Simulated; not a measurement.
## SiN3H10F: molecular dynamics (part 3 of 5)

Continued. System: SiN3H10F. Method: RKS PBE0/6-31G. It belongs to a series of runs on one base structure; here: dynamics from the highest image of the converged band.

Geometry of the input (Å):
```
Si -1.0132  -1.0556  -0.1610
N  -0.4074  -0.5090  1.4461
H  -0.6353  -2.4826  -0.4162
H  -2.5147  -0.9719  0.0420
N  -0.7723  0.0240  -1.5373
H  1.5402  0.2678  -0.1796
F  1.4914  -0.8278  -0.4598
H  0.5008  1.0889  0.9329
N  1.2145  1.4549  0.2664
H  -1.0841  -0.3980  2.1893
H  0.4658  -0.9224  1.7510
H  -1.5553  0.4257  -2.0270
H  0.0902  -0.0523  -2.0541
H  1.9362  2.0194  0.6995
H  0.7432  1.9386  -0.4922
```

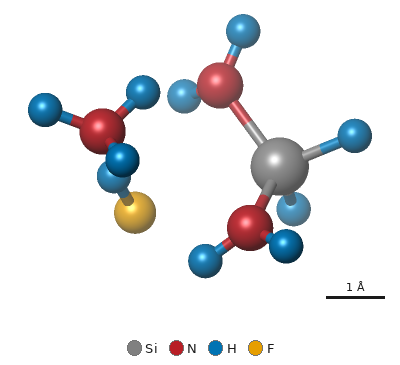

*The geometry at step 52 of the log (ball-and-stick view, seen at a tilt).*

## Trajectory as extended XYZ, continued
```
15
Properties=species:S:1:pos:R:3:forces:R:3 step=32 time_fs=16.0 energy=-15214.32289 temperature=86.4
Si   -1.0811   -1.0428   -0.1505    0.5470   0.0158  -0.2666
N    -0.3619   -0.5397    1.4322   -2.0959   0.6462   0.6541
H    -0.5989   -2.4474   -0.4327   -0.2107   0.1114   0.0300
H    -2.5745   -1.0416    0.0823    0.0515   0.1512  -0.0759
N    -0.7661    0.0353   -1.5671    0.1295  -0.5763   0.5146
H     1.6225    0.2014   -0.3386   -0.3006   0.1349   0.5806
F     1.5468   -0.8540   -0.4361    0.2711   0.3085  -0.2713
H     0.5433    1.0372    0.9404    0.2285  -0.0196  -0.1810
N     1.2047    1.4929    0.2671    1.1141   1.6887   1.0229
H    -0.9473   -0.4210    2.2895    0.7482  -0.2166  -1.3081
H     0.5450   -0.8972    1.5955    1.0706  -0.5283   0.3002
H    -1.4843    0.2616   -2.2257   -0.6190   0.2300   0.0072
H     0.1222   -0.0896   -2.0339    0.1397  -0.0523   0.2572
H     1.9087    2.1365    0.7934   -1.5806  -1.5546  -1.3582
H     0.6136    2.0533   -0.3651    0.5065  -0.3391   0.0943
15
Properties=species:S:1:pos:R:3:forces:R:3 step=34 time_fs=17.0 energy=-15214.39713 temperature=129.7
Si   -1.0832   -1.0412   -0.1504    0.4323  -0.1819  -0.2724
N    -0.3610   -0.5404    1.4305   -1.2923   0.3352   0.2387
H    -0.6071   -2.4607   -0.4393   -0.2577   0.3069   0.0827
H    -2.5824   -1.0340    0.0777    0.1318   0.1408  -0.0718
N    -0.7680    0.0329   -1.5659    0.0661  -0.5236   0.4678
H     1.6143    0.1966   -0.3279   -0.2391   0.2192   0.5428
F     1.5512   -0.8536   -0.4352    0.2362   0.2118  -0.2683
H     0.5490    1.0541    0.9356   -0.1041  -0.2538   0.1479
N     1.2036    1.4941    0.2689    1.0951   1.8329   0.3970
H    -0.9335   -0.4242    2.2779    0.3961  -0.1448  -0.8052
H     0.5495   -0.9186    1.5867    0.6195  -0.3046   0.2249
H    -1.4832    0.2624   -2.2295   -0.5278   0.1931   0.0710
H     0.1242   -0.0946   -2.0214    0.1773  -0.0348   0.1813
H     1.9027    2.1304    0.7808   -1.3026  -1.3350  -1.1413
H     0.6195    2.0553   -0.3749    0.5692  -0.4614   0.2048
15
Properties=species:S:1:pos:R:3:forces:R:3 step=36 time_fs=18.0 energy=-15214.48191 temperature=179.1
Si   -1.0851   -1.0396   -0.1505    0.3173  -0.3308  -0.2716
N    -0.3609   -0.5409    1.4291    0.0755  -0.1676  -0.5235
H    -0.6178   -2.4711   -0.4451   -0.2807   0.4427   0.1254
H    -2.5890   -1.0251    0.0723    0.1906   0.1293  -0.0611
N    -0.7698    0.0301   -1.5643   -0.0923  -0.4296   0.3086
H     1.6038    0.1939   -0.3120   -0.1750   0.2842   0.4859
F     1.5559   -0.8530   -0.4344    0.1981   0.1471  -0.2546
H     0.5538    1.0685    0.9322   -0.4037  -0.4486   0.4079
N     1.2032    1.4964    0.2711    0.6355   1.3453  -0.3685
H    -0.9160   -0.4287    2.2589   -0.2223  -0.0152   0.1098
H     0.5597   -0.9427    1.5800   -0.1313   0.0596   0.0939
H    -1.4871    0.2650   -2.2326   -0.2812   0.1104   0.2397
H     0.1280   -0.0998   -2.0071    0.1616  -0.0054   0.1013
H     1.8846    2.1117    0.7574   -0.4689  -0.6492  -0.5497
H     0.6306    2.0529   -0.3829    0.4766  -0.4721   0.1565
15
Properties=species:S:1:pos:R:3:forces:R:3 step=39 time_fs=19.5 energy=-15214.44263 temperature=156.7
Si   -1.0879   -1.0375   -0.1507    0.1403  -0.4432  -0.2750
N    -0.3605   -0.5419    1.4260    1.7514  -0.7696  -1.6073
H    -0.6388   -2.4786   -0.4514   -0.2656   0.5108   0.1643
H    -2.5954   -1.0094    0.0633    0.2252   0.1112  -0.0316
N    -0.7727    0.0254   -1.5615   -0.2500  -0.2936   0.0574
H     1.5851    0.1950   -0.2797   -0.0751   0.3111   0.3660
F     1.5629   -0.8520   -0.4335    0.1303   0.1450  -0.2068
H     0.5534    1.0820    0.9345   -0.5179  -0.4834   0.4321
N     1.2033    1.5014    0.2736   -1.0257  -0.6264  -1.4213
H    -0.8958   -0.4354    2.2353   -1.0606   0.1564   1.3827
H     0.5709   -0.9769    1.5714   -0.9456   0.4987  -0.0347
H    -1.4971    0.2707   -2.2323    0.1219  -0.0163   0.4734
H     0.1362   -0.1078   -1.9841    0.0323   0.0575   0.0004
H     1.8536    2.0758    0.7156    1.6515   1.1078   0.8898
H     0.6551    2.0413   -0.3929    0.0876  -0.2660  -0.1893
15
Properties=species:S:1:pos:R:3:forces:R:3 step=41 time_fs=20.5 energy=-15214.41023 temperature=138.7
Si   -1.0896   -1.0362   -0.1510    0.0166  -0.4403  -0.2886
N    -0.3588   -0.5432    1.4227    1.8143  -0.8049  -1.4925
H    -0.6560   -2.4776   -0.4538   -0.2240   0.4609   0.1707
H    -2.5971   -0.9975    0.0568    0.2097   0.0999  -0.0041
N    -0.7749    0.0221   -1.5596   -0.1930  -0.2513   0.0066
H     1.5717    0.1995   -0.2537   -0.0021   0.2796   0.2598
F     1.5678   -0.8513   -0.4331    0.0745   0.2047  -0.1535
H     0.5471    1.0852    0.9411   -0.3483  -0.3115   0.2208
N     1.2026    1.5044    0.2742   -1.8250  -1.7994  -1.4450
H    -0.8937   -0.4383    2.2342   -1.0180   0.1429   1.3260
H     0.5681   -0.9943    1.5654   -1.0039   0.5721  -0.0280
H    -1.5029    0.2744   -2.2268    0.2631  -0.0510   0.4956
H     0.1422   -0.1124   -1.9686   -0.0876   0.1036  -0.0538
H     1.8493    2.0624    0.6962    2.5531   1.8310   1.4785
H     0.6731    2.0301   -0.4013   -0.2293  -0.0361  -0.4925
15
Properties=species:S:1:pos:R:3:forces:R:3 step=43 time_fs=21.5 energy=-15214.50081 temperature=191.0
Si   -1.0914   -1.0351   -0.1513   -0.1053  -0.3750  -0.3063
N    -0.3560   -0.5451    1.4184    0.9882  -0.5182  -0.6659
H    -0.6753   -2.4722   -0.4545   -0.1615   0.3383   0.1608
H    -2.5967   -0.9847    0.0503    0.1653   0.0899   0.0277
N    -0.7771    0.0185   -1.5577   -0.0031  -0.2592   0.0934
H     1.5582    0.2066   -0.2251    0.0786   0.2229   0.1320
F     1.5726   -0.8504   -0.4327    0.0097   0.2926  -0.0851
H     0.5375    1.0855    0.9499   -0.1035  -0.0613  -0.0394
N     1.2008    1.5062    0.2738   -1.3116  -1.7938  -0.5730
H    -0.9011   -0.4398    2.2452   -0.4732   0.0287   0.5000
H     0.5560   -1.0064    1.5592   -0.6520   0.4361   0.0521
H    -1.5062    0.2777   -2.2167    0.2487  -0.0258   0.3770
H     0.1474   -0.1161   -1.9537   -0.1872   0.1433  -0.1068
H     1.8686    2.0657    0.6903    1.9517   1.3265   1.1165
H     0.6889    2.0185   -0.4143   -0.4446   0.1553  -0.6830
15
Properties=species:S:1:pos:R:3:forces:R:3 step=45 time_fs=22.5 energy=-15214.57950 temperature=236.7
Si   -1.0932   -1.0342   -0.1518   -0.2130  -0.2540  -0.3137
N    -0.3525   -0.5472    1.4136   -0.2525  -0.0348   0.2872
H    -0.6962   -2.4636   -0.4536   -0.0840   0.1540   0.1358
H    -2.5948   -0.9711    0.0441    0.0975   0.0817   0.0617
N    -0.7794    0.0148   -1.5557    0.2624  -0.3029   0.2943
H     1.5454    0.2158   -0.1953    0.1651   0.1562  -0.0126
F     1.5775   -0.8494   -0.4324   -0.0610   0.3894  -0.0073
H     0.5269    1.0852    0.9583    0.1066   0.1826  -0.2482
N     1.1981    1.5068    0.2731   -0.0262  -0.9346   0.5252
H    -0.9129   -0.4411    2.2610    0.1854  -0.1021  -0.4996
H     0.5379   -1.0144    1.5536    0.0084   0.1250   0.1835
H    -1.5073    0.2808   -2.2030    0.0990   0.0527   0.1481
H     0.1509   -0.1184   -1.9397   -0.2310   0.1696  -0.1670
H     1.9059    2.0813    0.6948    0.3912   0.1244   0.2215
H     0.7005    2.0083   -0.4337   -0.4480   0.1927  -0.6090
15
Properties=species:S:1:pos:R:3:forces:R:3 step=48 time_fs=24.0 energy=-15214.48323 temperature=181.1
Si   -1.0960   -1.0329   -0.1527   -0.3187  -0.0153  -0.2771
N    -0.3478   -0.5505    1.4070   -1.6975   0.6161   1.0763
H    -0.7288   -2.4486   -0.4501    0.0398  -0.1871   0.0788
H    -2.5904   -0.9492    0.0360   -0.0273   0.0735   0.1113
N    -0.7824    0.0088   -1.5523    0.5863  -0.3536   0.6216
H     1.5295    0.2322   -0.1513    0.2852   0.0557  -0.2393
F     1.5847   -0.8475   -0.4318   -0.1625   0.5232   0.1092
H     0.5132    1.0886    0.9662    0.2519   0.4244  -0.3816
N     1.1941    1.5067    0.2727    1.2778   0.3050   1.1498
H    -0.9261   -0.4451    2.2739    0.7509  -0.1978  -1.3484
H     0.5130   -1.0253    1.5487    0.9755  -0.3696   0.3564
H    -1.5078    0.2867   -2.1806   -0.1913   0.1989  -0.2169
H     0.1521   -0.1189   -1.9221   -0.1656   0.1771  -0.2746
H     1.9648    2.1040    0.7033   -1.4955  -1.1850  -0.7582
H     0.7108    1.9959   -0.4724   -0.1088  -0.0654  -0.0074
15
Properties=species:S:1:pos:R:3:forces:R:3 step=50 time_fs=25.0 energy=-15214.41933 temperature=143.8
Si   -1.0980   -1.0320   -0.1535   -0.3417   0.1264  -0.2160
N    -0.3460   -0.5522    1.4034   -1.7506   0.6744   1.0875
H    -0.7502   -2.4404   -0.4467    0.1098  -0.4033   0.0381
H    -2.5877   -0.9337    0.0319   -0.1072   0.0699   0.1398
N    -0.7840    0.0045   -1.5495    0.6084  -0.3079   0.6894
H     1.5222    0.2440   -0.1246    0.3379  -0.0100  -0.3776
F     1.5894   -0.8460   -0.4314   -0.2142   0.5950   0.1756
H     0.5068    1.0956    0.9671    0.2320   0.4760  -0.3516
N     1.1925    1.5068    0.2735    1.4916   0.7093   0.9141
H    -0.9266   -0.4500    2.2675    0.7175  -0.1725  -1.2921
H     0.5067   -1.0363    1.5495    1.0785  -0.4174   0.3493
H    -1.5099    0.2928   -2.1678   -0.2589   0.2443  -0.3234
H     0.1508   -0.1170   -1.9134   -0.0620   0.1635  -0.3450
H     1.9887    2.1068    0.7012   -1.9971  -1.4524  -0.9622
H     0.7158    1.9873   -0.4992    0.1560  -0.2952   0.4743
15
Properties=species:S:1:pos:R:3:forces:R:3 step=52 time_fs=26.0 energy=-15214.44469 temperature=158.3
Si   -1.1002   -1.0311   -0.1543   -0.3302   0.2016  -0.1322
N    -0.3453   -0.5534    1.4005   -0.9665   0.3509   0.7159
H    -0.7705   -2.4360   -0.4429    0.1563  -0.5574   0.0059
H    -2.5859   -0.9175    0.0290   -0.1676   0.0662   0.1619
N    -0.7851    0.0000   -1.5462    0.4540  -0.1682   0.5575
H     1.5180    0.2556   -0.1014    0.3548  -0.0786  -0.4892
F     1.5940   -0.8441   -0.4309   -0.2462   0.6520   0.2267
H     0.5027    1.1070    0.9647    0.1414   0.4432  -0.2481
N     1.1919    1.5074    0.2748    1.3269   0.7141   0.4334
H    -0.9205   -0.4565    2.2490    0.3523  -0.0835  -0.7395
H     0.5103   -1.0510    1.5536    0.6386  -0.1529   0.2174
H    -1.5145    0.3011   -2.1579   -0.1527   0.2102  -0.2622
H     0.1489   -0.1136   -1.9080    0.0364   0.1414  -0.3935
H     1.9939    2.0959    0.6901   -1.9159  -1.2984  -0.8577
H     0.7222    1.9759   -0.5216    0.3186  -0.4407   0.8038
15
Properties=species:S:1:pos:R:3:forces:R:3 step=55 time_fs=27.5 energy=-15214.51782 temperature=200.5
Si   -1.1036   -1.0297   -0.1555   -0.2811   0.1214   0.0107
N    -0.3453   -0.5549    1.3970    0.9013  -0.4160  -0.3818
H    -0.7982   -2.4395   -0.4372    0.1687  -0.5942  -0.0116
H    -2.5864   -0.8921    0.0278   -0.1957   0.0562   0.1792
N    -0.7862   -0.0070   -1.5407    0.1315   0.1593   0.0752
H     1.5181    0.2715   -0.0756    0.3064  -0.1948  -0.5801
F     1.6007   -0.8406   -0.4300   -0.2570   0.7147   0.2709
H     0.4986    1.1319    0.9570   -0.0603   0.2729  -0.0167
N     1.1925    1.5090    0.2772    0.2823  -0.1971  -0.4995
H    -0.9072   -0.4673    2.2111   -0.6119   0.1097   0.7019
H     0.5249   -1.0745    1.5629   -0.3438   0.4517  -0.0679
H    -1.5232    0.3171   -2.1471    0.1949   0.0516   0.0190
H     0.1468   -0.1061   -1.9070    0.0674   0.1027  -0.3829
H     1.9698    2.0583    0.6596   -0.5835  -0.2445  -0.1195
H     0.7375    1.9509   -0.5407    0.2807  -0.3935   0.8030
15
Properties=species:S:1:pos:R:3:forces:R:3 step=57 time_fs=28.5 energy=-15214.47307 temperature=174.4
Si   -1.1060   -1.0287   -0.1564   -0.2580  -0.0640   0.1010
N    -0.3447   -0.5562    1.3944    1.7263  -0.7478  -0.9255
H    -0.8147   -2.4489   -0.4335    0.1425  -0.4787  -0.0015
H    -2.5890   -0.8744    0.0290   -0.1654   0.0437   0.1786
N    -0.7869   -0.0115   -1.5369    0.0486   0.3763  -0.2926
H     1.5218    0.2799   -0.0652    0.2351  -0.2783  -0.5797
F     1.6050   -0.8379   -0.4291   -0.2451   0.7412   0.2789
H     0.4954    1.1519    0.9514   -0.1844   0.1208   0.1415
N     1.1933    1.5100    0.2785   -0.9577  -1.3932  -1.1292
H    -0.9041   -0.4735    2.1921   -1.0899   0.1938   1.4150
H     0.5320   -1.0857    1.5688   -0.7480   0.7114  -0.2013
H    -1.5273    0.3286   -2.1402    0.3794  -0.0527   0.1872
H     0.1461   -0.0998   -1.9110   -0.0114   0.0735  -0.3106
H     1.9450    2.0289    0.6367    1.0536   0.9337   0.6951
H     0.7512    1.9295   -0.5438    0.0745  -0.1797   0.4430
15
Properties=species:S:1:pos:R:3:forces:R:3 step=59 time_fs=29.5 energy=-15214.40708 temperature=136.5
Si   -1.1085   -1.0276   -0.1572   -0.2608  -0.3198   0.1814
N    -0.3430   -0.5580    1.3913    1.6387  -0.7632  -0.7544
H    -0.8298   -2.4628   -0.4298    0.0996  -0.2803   0.0191
H    -2.5932   -0.8564    0.0320   -0.1007   0.0257   0.1681
N    -0.7875   -0.0157   -1.5333    0.1338   0.5367  -0.5906
H     1.5279    0.2856   -0.0603    0.1491  -0.3546  -0.5301
F     1.6092   -0.8347   -0.4282   -0.2234   0.7475   0.2700
H     0.4905    1.1732    0.9472   -0.2581  -0.0215   0.2675
N     1.1934    1.5101    0.2790   -1.8504  -2.4377  -1.3672
H    -0.9111   -0.4779    2.1861   -1.0044   0.1791   1.3200
H     0.5322   -1.0902    1.5727   -0.7891   0.7487  -0.2394
H    -1.5277    0.3397   -2.1315    0.4227  -0.1022   0.2554
H     0.1454   -0.0928   -1.9178   -0.1304   0.0379  -0.2019
H     1.9301    2.0082    0.6205    2.3919   1.8681   1.3266
H     0.7654    1.9064   -0.5428   -0.2185   0.1354  -0.1245
15
Properties=species:S:1:pos:R:3:forces:R:3 step=61 time_fs=30.5 energy=-15214.44067 temperature=155.7
Si   -1.1111   -1.0268   -0.1580   -0.2887  -0.5954   0.2559
N    -0.3401   -0.5603    1.3876    0.6782  -0.4727   0.0201
H    -0.8440   -2.4794   -0.4259    0.0517  -0.0432   0.0418
H    -2.5983   -0.8381    0.0366   -0.0136   0.0025   0.1492
N    -0.7879   -0.0196   -1.5301    0.3464   0.6185  -0.7661
H     1.5353    0.2880   -0.0605    0.0632  -0.4084  -0.4378
F     1.6132   -0.8312   -0.4271   -0.1957   0.7230   0.2442
H     0.4832    1.1942    0.9454   -0.2550  -0.1248   0.3315
N     1.1923    1.5085    0.2786   -1.2956  -2.4529  -0.8359
H    -0.9274   -0.4806    2.1923   -0.4012   0.0842   0.5175
H     0.5250   -1.0876    1.5745   -0.4590   0.5549  -0.1741
H    -1.5243    0.3498   -2.1204    0.3032  -0.0766   0.2054
H     0.1434   -0.0854   -1.9267   -0.2267  -0.0068  -0.0862
H     1.9371    2.0048    0.6164    2.1732   1.7480   1.2159
H     0.7776    1.8846   -0.5430   -0.4802   0.4497  -0.6813
15
Properties=species:S:1:pos:R:3:forces:R:3 step=64 time_fs=32.0 energy=-15214.50490 temperature=192.7
Si   -1.1151   -1.0258   -0.1589   -0.3454  -0.9426   0.3711
N    -0.3353   -0.5643    1.3824   -1.3236   0.2469   1.1176
H    -0.8645   -2.5044   -0.4193   -0.0093   0.2908   0.0639
H    -2.6060   -0.8107    0.0460    0.1238  -0.0380   0.1112
N    -0.7882   -0.0247   -1.5263    0.6959   0.6138  -0.8008
H     1.5474    0.2841   -0.0683   -0.0448  -0.4256  -0.2484
F     1.6191   -0.8253   -0.4252   -0.1478   0.6169   0.1761
H     0.4680    1.2234    0.9486   -0.0723  -0.1829   0.2459
N     1.1894    1.5032    0.2771    1.0587  -0.9005   0.3704
H    -0.9568   -0.4836    2.2080    0.6131  -0.0688  -0.7733
H     0.5081   -1.0750    1.5745    0.4970  -0.0202   0.0611
H    -1.5145    0.3639   -2.1006   -0.0796   0.0731  -0.0158
H     0.1363   -0.0747   -1.9412   -0.2179  -0.0877   0.0331
H     1.9807    2.0273    0.6294   -0.2470   0.2052   0.1004
H     0.7872    1.8604   -0.5559   -0.5009   0.6198  -0.8125
15
Properties=species:S:1:pos:R:3:forces:R:3 step=66 time_fs=33.0 energy=-15214.44085 temperature=155.7
Si   -1.1180   -1.0256   -0.1594   -0.3669  -1.0872   0.4517
N    -0.3330   -0.5668    1.3797   -2.2413   0.6039   1.3910
H    -0.8781   -2.5180   -0.4141   -0.0349   0.4535   0.0645
H    -2.6098   -0.7928    0.0537    0.1973  -0.0650   0.0841
N    -0.7878   -0.0275   -1.5245    0.7853   0.5862  -0.7533
H     1.5550    0.2765   -0.0767   -0.0986  -0.3920  -0.1134
F     1.6229   -0.8209   -0.4239   -0.1121   0.4989   0.1143
H     0.4568    1.2408    0.9538    0.1432  -0.1777   0.0668
N     1.1882    1.4987    0.2763    1.9235   0.1568   0.5556
H    -0.9705   -0.4862    2.2110    0.9649  -0.1182  -1.1663
H     0.5013   -1.0661    1.5748    1.0315  -0.3382   0.1983
H    -1.5083    0.3740   -2.0873   -0.3206   0.1766  -0.1498
H     0.1290   -0.0684   -1.9506   -0.0915  -0.1425   0.0502
H     2.0106    2.0471    0.6410   -1.5392  -0.6251  -0.5016
H     0.7876    1.8515   -0.5741   -0.2405   0.4700  -0.2922
15
Properties=species:S:1:pos:R:3:forces:R:3 step=68 time_fs=34.0 energy=-15214.38378 temperature=122.4
Si   -1.1210   -1.0257   -0.1598   -0.3606  -1.1475   0.5294
N    -0.3323   -0.5689    1.3780   -2.3367   0.6150   1.3168
H    -0.8921   -2.5274   -0.4084   -0.0465   0.5469   0.0516
H    -2.6117   -0.7756    0.0622    0.2425  -0.0890   0.0591
N    -0.7868   -0.0299   -1.5232    0.6709   0.6025  -0.7443
H     1.5618    0.2651   -0.0861   -0.1390  -0.3209   0.0116
F     1.6267   -0.8163   -0.4225   -0.0717   0.3392   0.0409
H     0.4469    1.2564    0.9595    0.3648  -0.1718  -0.1533
N     1.1882    1.4944    0.2759    2.0090   0.8808   0.3115
H    -0.9752   -0.4898    2.2032    0.9633  -0.1130  -1.0870
H     0.5041   -1.0601    1.5770    1.0817  -0.3667   0.2077
H    -1.5052    0.3857   -2.0753   -0.4183   0.2105  -0.1811
H     0.1208   -0.0635   -1.9596    0.0904  -0.1889   0.0223
H     2.0262    2.0612    0.6480   -2.1275  -1.0230  -0.7957
H     0.7858    1.8470   -0.5950    0.0776   0.2260   0.4105
15
Properties=species:S:1:pos:R:3:forces:R:3 step=71 time_fs=35.5 energy=-15214.42482 temperature=146.1
Si   -1.1257   -1.0267   -0.1599   -0.2919  -1.0723   0.6279
N    -0.3339   -0.5714    1.3770   -0.9300   0.0237   0.6054
H    -0.9139   -2.5316   -0.3989   -0.0388   0.5410   0.0082
H    -2.6102   -0.7514    0.0759    0.2439  -0.1145   0.0296
N    -0.7846   -0.0328   -1.5222    0.2155   0.7442  -0.8829
H     1.5693    0.2427   -0.0998   -0.1745  -0.1269   0.1698
F     1.6323   -0.8091   -0.4203   -0.0033   0.0053  -0.0893
H     0.4390    1.2768    0.9649    0.5600  -0.2119  -0.4056
N     1.1907    1.4890    0.2756    1.2539   1.2319  -0.2724
H    -0.9663   -0.4971    2.1738    0.3000  -0.0116  -0.1255
H     0.5259   -1.0568    1.5835    0.2480   0.0957  -0.0222
H    -1.5075    0.4067   -2.0602   -0.2317   0.0833  -0.0159
H     0.1106   -0.0597   -1.9728    0.3060  -0.2294  -0.0388
H     2.0119    2.0643    0.6444   -1.8291  -0.8909  -0.7194
H     0.7850    1.8437   -0.6173    0.3721  -0.0677   1.1310
```

Cost: the PBE0/6-31G dynamics run behind this (15 atoms in its input) took 7.3 min (wall time) on one thread of Arm Neoverse V2. The command was `dft run input.yaml --threads 1 --pin off --max-ram 2048MiB --backend cpu --events-out ev --progress --plain --runs-dir out`. The host was shared, and the program was a development build.
